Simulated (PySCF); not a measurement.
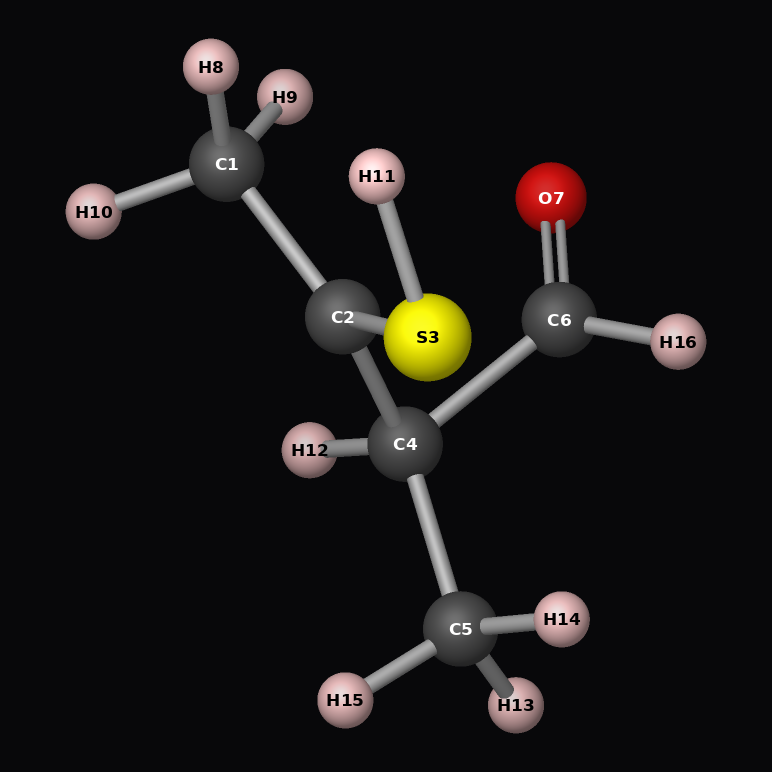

Charge 0, doublet. The geometry was computed by an optimisation with GFN2-xTB. No frequency run is at hand to confirm it as a minimum. Computed with UKS B3LYP, pcH-1 on C H O S, non-relativistic (PySCF 2.14.0). Fermi-contact and spin-dipolar terms alone, no spin-orbit part.

Question. Which nucleus has the largest dipolar (anisotropic) hyperfine coupling?

Answer. 13C at C2: principal values −62.5, −61.1, 123.6 MHz.

List the isotropic and dipolar parts for the nuclei with the largest dipolar parts, one of each equivalent set.

```
atom  isotope  a_iso (MHz)   dipolar part (MHz)
  C2      13C         77.0  −62.5, −61.1, 123.6
  O7      17O        −10.6    −52.4, 23.2, 29.2
  S3      33S          5.9   −20.3, −15.9, 36.3
  C6      13C         38.1    −12.4, −5.0, 17.3
 H16       1H          1.1      −4.1, −3.5, 7.6
 H10       1H         77.6      −3.6, −3.2, 6.8
  H8       1H          3.0      −3.6, −2.7, 6.3
  H9       1H         62.0      −4.2, −1.9, 6.2
```

Time and hardware: the PySCF run behind this (16 atoms in its input) took 98 s (wall time) on one thread of Arm Neoverse V1, with a peak memory of 1.1 GiB. The host was shared, so the time is rough.
